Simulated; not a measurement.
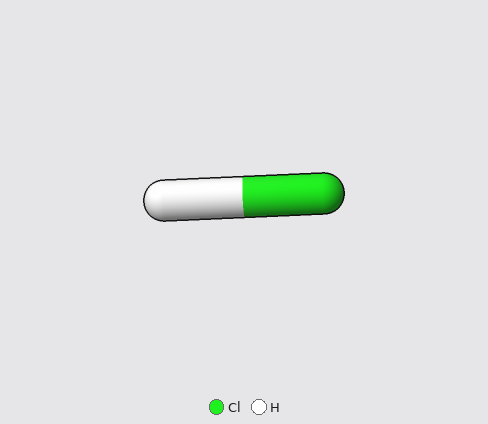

The computed structure is the end point of a PBE0-D4/def2-TZVP optimisation. No frequency run is at hand to confirm it as a minimum. Level of theory: RKS PBE0-D4/def2-TZVP.

> Give the dipole moment at this level.

1.26 D.

Run time: the PBE0-D4/def2-TZVP relaxation behind this (2 atoms in its input) needed 0.5 s of wall time on 2 threads (processor not recorded). The program was a development build.
